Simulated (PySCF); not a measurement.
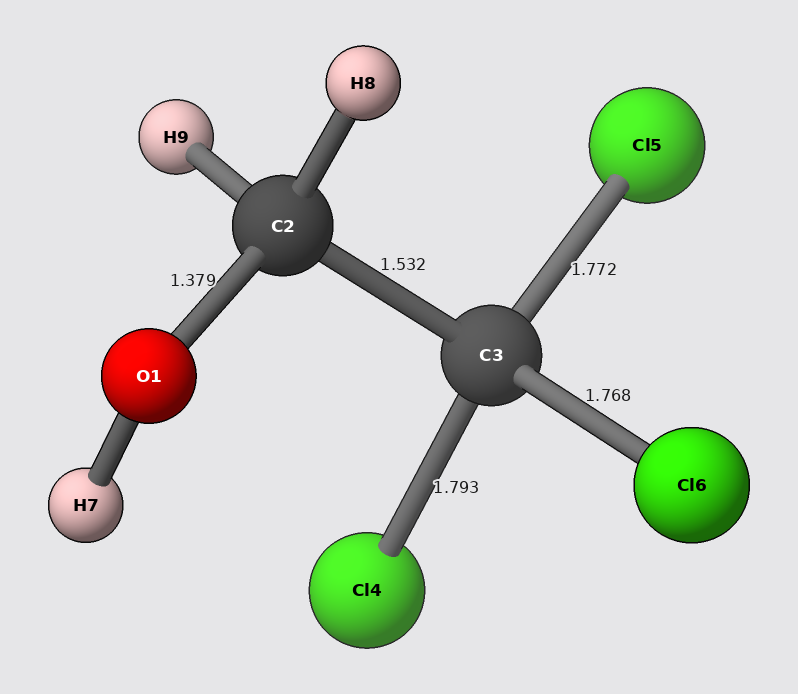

Bond lengths are marked in Å; every bond is drawn as one stick. Computed geometry: PBE0-D3(BJ)/def2-SVP optimisation. No frequency run is at hand to confirm it as a minimum.

### Which of the marked bonds are single, double, triple or aromatic?

O1–C2 single; C2–C3 single; C3–Cl4 single; C3–Cl5 single; C3–Cl6 single.

### Give the structure as SMILES.

OCC(Cl)(Cl)Cl

The PBE0-D3(BJ)/def2-SVP geometry optimisation behind this (9 atoms in its input) took 34 s of wall time on one thread (processor not recorded).
